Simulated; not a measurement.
# Bridging oxygens in 47SiO₂–40B₂O₃–7CaO–7Na₂O (mol %) glass

A 47SiO₂–40B₂O₃–7CaO–7Na₂O (mol %) glass at 2.35 g/cm³. The cell comes from a melt at 3000 K, run with Guillot and Sator's pair potential (2007) with the boron terms of Wang and co-workers (2018) and cooled to 300 K at 20 K/ps, and the energy was minimised.

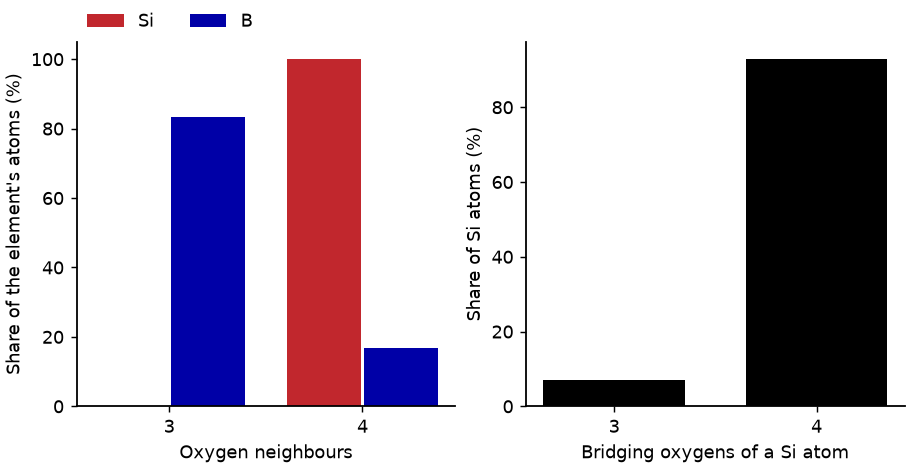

All 14 Si atoms have four oxygen neighbours. Of the 24 B atoms 20 have three oxygen neighbours and 4 have four. Bonds to Ca and Na aren't counted here. An oxygen bridges where it is bound to two or more Si or B atoms: 64 of the 68 oxygens do, 4 hang on one such atom. On average a Si atom has 3.93 bridging oxygens. Neighbouring units (each a Si or B atom with its oxygens) share one corner each, never an edge.

Values given without a source come from calculations.

Run time: 13 s on 4 threads of Arm Neoverse V2, shared host (SCF, PBE, Na2CaSi7B12O34, 112 atoms, k-mesh 1×1×1, cutoff 420 eV).
